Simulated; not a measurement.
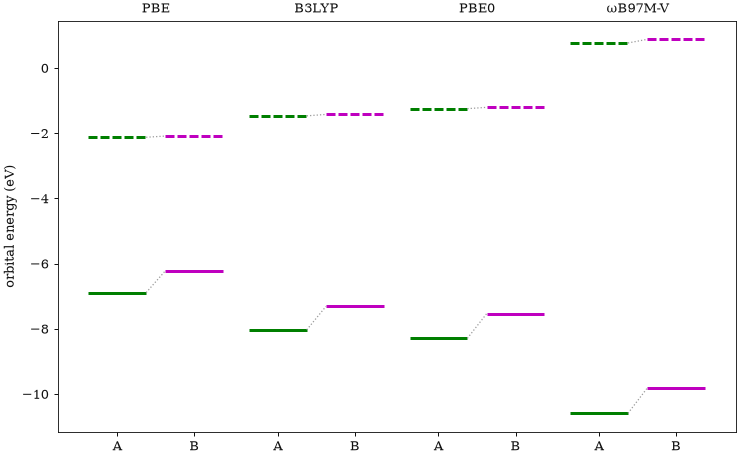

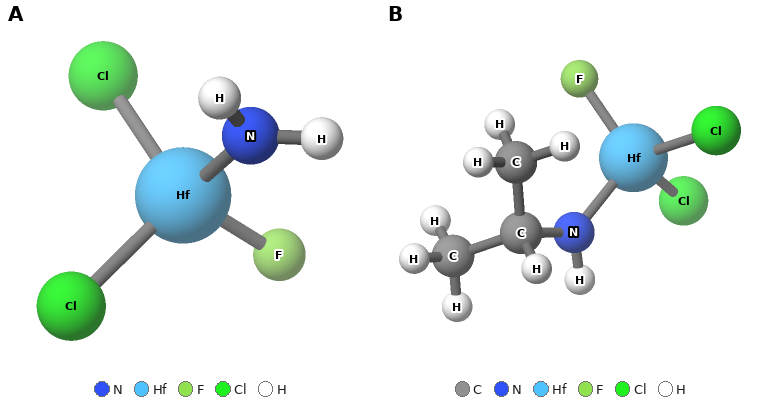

One change: A, HfNH₂Cl₂F (SMILES [NH2][Hf]([F])([Cl])[Cl]), becomes B, C₃H₈Cl₂FHfN (SMILES CC(C)[NH][Hf]([F])([Cl])[Cl]). H on N is replaced by C₃H₇. HOMO (solid) and LUMO (dashed) computed in def2-TZVPP at PBE0-D4/def2-TZVP geometries, both minima by their frequencies, gas phase. Empty levels above zero depend strongly on the basis.

**What does the change do to HOMO and LUMO?**

PBE: the HOMO rises by 0.67 eV, the LUMO rises by 0.04 eV, and the separation goes from 4.76 to 4.13 eV. B3LYP: the HOMO rises by 0.72 eV, the LUMO rises by 0.04 eV, and the separation goes from 6.56 to 5.89 eV. PBE0: the HOMO rises by 0.76 eV, the LUMO rises by 0.04 eV, and the separation goes from 7.05 to 6.33 eV. ωB97M-V: the HOMO rises by 0.77 eV, the LUMO rises by 0.11 eV, and the separation goes from 11.36 to 10.70 eV.

**Do the functionals agree on the effect?**

They agree on the direction for both levels; the HOMO shift lies between 0.67 and 0.77 eV and the LUMO shift between 0.04 and 0.11 eV, while the separations themselves differ by up to 6.6 eV between functionals.

Known limits of this run: core potentials past krypton; spin-orbit coupling is left out, and with Hf it can shift these values; one conformer of each flexible molecule.
